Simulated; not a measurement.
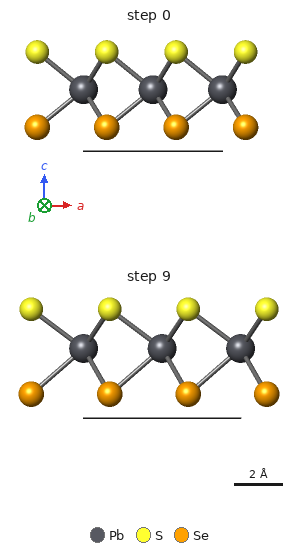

The structure of a slab of composition PbSeS (coarse preliminary run) before (top) and after (bottom) a relaxation, at one scale.

The picture is a ball-and-stick view of the 2 × 2 repeat of the cell, outlined in the plane, without the vacuum, seen along the b axis.

Level of theory: DFT PBE+D3(BJ), scalar-relativistic, plane waves, PAW. Settings: plane-wave cutoff 420 eV; k-point mesh 9 × 9 × 1; occupations gaussian; smearing width 0.1 eV; no spin polarisation; cell and atoms relaxed; force threshold 0.05 eV/Å; at most 80 steps.

> Summarise the run.

After 7 accepted moves (9 points after the start) the energy has fallen by 2.548 eV per cell of the calculation. The largest force component goes from 6.3 to 0.00031 eV/Å. The SCF was repeated twice at an unchanged geometry on a basis and grid sized afresh for the cell, which shifted the energy by 5.0 meV per cell of the calculation at most. The atom that moves furthest relative to the cell and the layer's centre is the Se atom (0.25 Å along the normal (−c)). By element the largest moves are Se 0.25 Å, S 0.16 Å, Pb 0.09 Å. In the plane the drawn cell goes a 6.683 → 7.555 Å (+13.1 %), b 6.683 → 7.555 Å (+13.1 %). Some distances before and after: Se–Se 3.341 → 3.778 Å, Pb–Se 2.486 → 2.895 Å, S–Se 3.137 → 3.539 Å, Pb–S 2.486 → 2.726 Å. Among the angles between lasting bonds that change: Pb–S–Pb 84.4° → 87.7°, S–Pb–S 84.4° → 87.7°, Se–Pb–Se 84.4° → 81.5°.

Time and hardware: the PBE+D3(BJ) cell relaxation behind this (3 atoms in its input) needed 60 s of wall time on one thread (processor not recorded). The program was a development build.
